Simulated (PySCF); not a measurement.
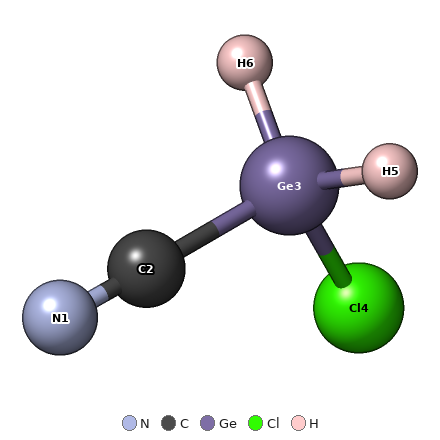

CH₂ClGeN, SMILES N#[C][GeH2][Cl], singlet. Vertical core-electron binding energies by ΔSCF (B3LYP, pcX-2 on the ionised atom, pcseg-1 elsewhere, spin-free X2C; PySCF 2.14.0, at a PBE0-D3(BJ)/def2-SVP geometry (no frequency check)), gas phase, against the vacuum level. One atom of each kind was ionised; within a panel, areas follow the number of like atoms and 2j + 1 (2p levels are split by first-order spin-orbit coupling, an approximation), each panel is scaled alone, Gaussians of 0.4 eV full width. Only the regions named are shown.

**Predict the Cl 2p and N 1s photoelectron lines.**

| level | atoms | binding energy (eV) |
| --- | --- | --- |
| Cl 2p1/2 | Cl4 | 207.6 |
| Cl 2p3/2 | Cl4 | 206.0 |
| N 1s | N1 | 405.7 |

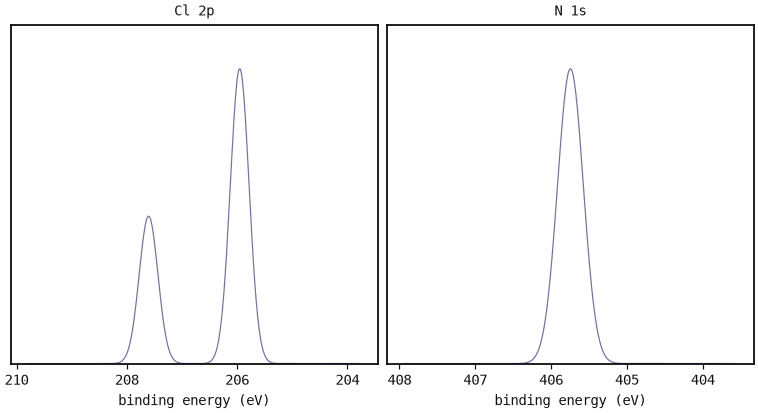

The PySCF run behind this (6 atoms in its input) took 15 s of wall time on one thread of Arm Neoverse V2, with a peak memory of 0.48 GiB. The host was shared, so the time is rough.
